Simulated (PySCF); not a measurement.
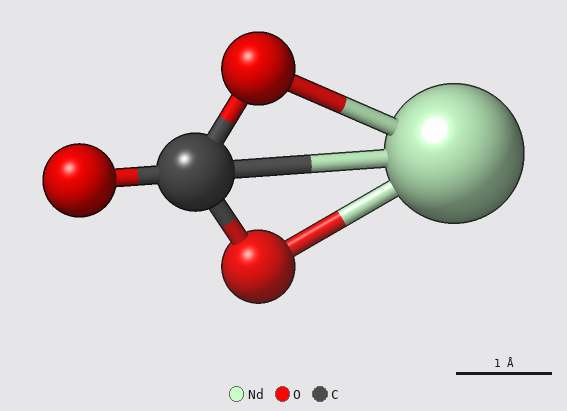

This is the input geometry for a relaxation of NdCO3 (charge +2). The picture is a ball-and-stick view, seen at a tilt.

Computed with PySCF, RKS PBE0, Nd lcecp-2-SVP with ECP48, O def2-SVP, C def2-SVP; non-relativistic Hamiltonian with scalar-relativistic core potentials; density fitting.

Input
```
mol = gto.M(atom='''
Nd     0.00000     0.00000    -0.82124
O      1.10000    -0.00000     1.29216
O     -1.10000     0.00000     1.29216
C      0.00000     0.00000     1.97216
O      0.00000     0.00000     3.22216''',
    basis={'Nd': 'lcecp-2-SVP', 'O': 'def2-SVP', 'C': 'def2-SVP'},
    ecp={'Nd': 'lcecp-2-SVP'},
    charge=2, spin=0)
mf = dft.RKS(mol, xc='PBE0')
mf.grids.atom_grid = (50, 194)  # f atoms: at least (60, 302), unpruned
mf = mf.density_fit()  # Nd AutoAux, O def2-universal-JKFIT, C def2-universal-JKFIT
mf.conv_tol = 1e-08; mf.max_cycle = 55
mf.kernel(dm0)
# quasi-Newton relaxation in Cartesian coordinates to a largest gradient under 0.00045 Eh/bohr, steps kept in the point group
```

Run as
```bash
OMP_NUM_THREADS=2 python run.py
```

Question: Predict the outcome.

Answer: The largest move after the best rigid fit is that of Nd1, 0.30 Å. By element the largest moves are Nd 0.30 Å, O 0.17 Å, C 0.07 Å. Near-neighbour distances that change, for instance: Nd1–O2 2.383 → 1.971 Å, Nd1–C4 2.793 → 2.565 Å, O2–C4 1.293 → 1.422 Å, C4–O5 1.250 → 1.149 Å. Among the angles between lasting bonds that change: O2–C4–O3 116.6° → 99.4°, O2–Nd1–O3 55.0° → 66.8°, O2–C4–O5 121.7° → 130.3°. Over 8 geometry steps the energy falls by 65.2 kcal/mol. Largest force component: 6.8 eV/Å at the start, 0.0011 eV/Å at the end. Cost: 48 s on 2 threads of Arm Neoverse V1 (shared host), peak memory 0.69 GiB.

Step by step:

| step | E − E(0), kcal/mol | largest force component, eV/Å |
| --- | --- | --- |
| 0 | 0.00 | 6.8074 |
| 1 | -32.49 | 6.4079 |
| 2 | -50.54 | 8.3087 |
| 3 | -62.72 | 2.3604 |
| 4 | -64.92 | 0.8619 |
| 5 | -65.14 | 0.1460 |
| 6 | -65.15 | 0.1347 |
| 7 | -65.16 | 0.0139 |
| 8 | -65.16 | 0.0011 |

Final geometry:

```xyz
5

Nd    0.0000    0.0000   -0.5228
O     1.0845    0.0000    1.1231
O    -1.0845    0.0000    1.1231
C     0.0000    0.0000    2.0423
O     0.0000    0.0000    3.1916
```

The end point in the same view:

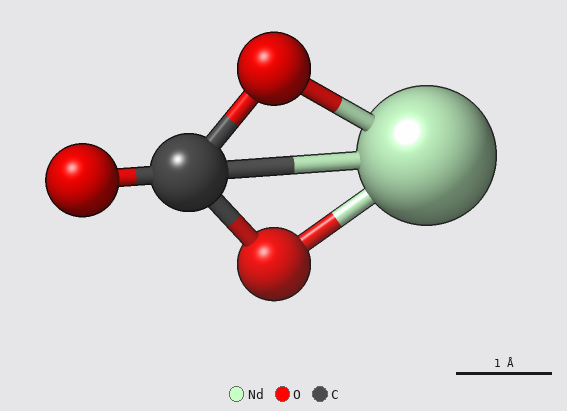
